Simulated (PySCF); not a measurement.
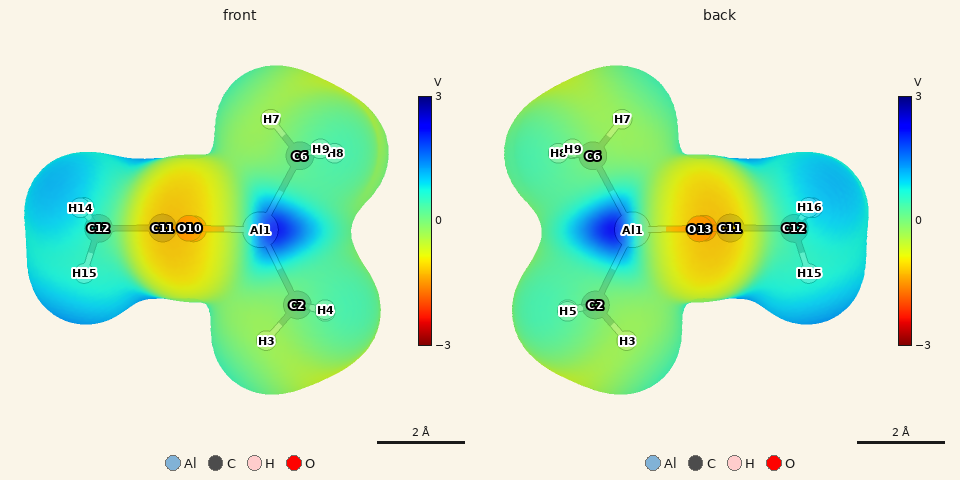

C₄H₉AlO₂ (AlMe2(OAc)). The molecular electrostatic potential painted on the density surface at 0.002 e/bohr³, seen from the front and from behind; red is negative and blue positive.

Geometry: PBE0-D3(BJ)/def2-SVP.

Theory: PBE0/pcSseg-1 Al:pcSseg-2, SCF density, gas phase, non-relativistic in PySCF.

Input

```
{"job": {"kind": "nmr", "xc": "PBE0", "basis": {"default": "pcSseg-1", "Al": "pcSseg-2"}}, "charge": 0, "multiplicity": 1}
Al     0.686045    -0.020926     0.476536
C      0.404642    -0.053419     2.405849
H     -0.661620    -0.002365     2.678806
H      0.913276     0.790432     2.901901
H      0.814339    -0.975295     2.852865
C      2.418829    -0.001557    -0.417844
H      2.332026    -0.124164    -1.509476
H      3.079709    -0.803075    -0.047151
H      2.945771     0.950965    -0.236507
O     -0.614354     1.086131    -0.440201
C     -1.167854     0.017200    -0.844069
C     -2.398750     0.040399    -1.680644
O     -0.633186    -1.073426    -0.473684
H     -2.439072     0.960701    -2.275218
H     -3.270478     0.025976    -1.007673
H     -2.443673    -0.851509    -2.317079
```

Launched as:

```sh
OMP_NUM_THREADS=1 python probes_run.py task.json out
```

Describe the electrostatic potential map.

The most negative region (about −1.2 V) lies over O10 and O13, the most positive (about +1.9 V) over Al1.

What dipole moment does the calculation give?

Its dipole moment is 2.05 D.

The PBE0/pcSseg-1 Al:pcSseg-2 NMR shielding run behind this (16 atoms in its input) took 30 s of wall time on one thread of Intel Xeon Platinum 8488C, with a peak memory of 1.1 GiB. The host was shared with other jobs.
